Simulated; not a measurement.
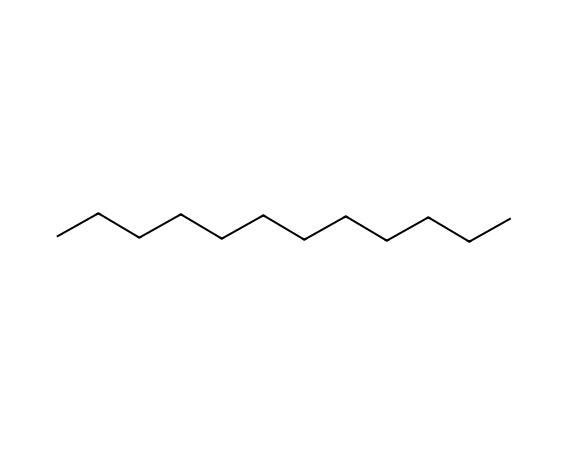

Figure made from data computed with an electronic-structure code.

A structural formula.

> Write the SMILES.

CCCCCCCCCCCC

> Give the formula, hydrogens included.

C12H26.

> An optimisation with PBE0-D4/def2-TZVP gave a structure of which point group?

C1. Other conformers may differ.

The PBE0-D4/def2-TZVP relaxation behind this (38 atoms in its input) needed 35 s of wall time on one NVIDIA H100 GPU, with 11 threads of AMD EPYC 7R13. The host was shared, and the program was a development build.
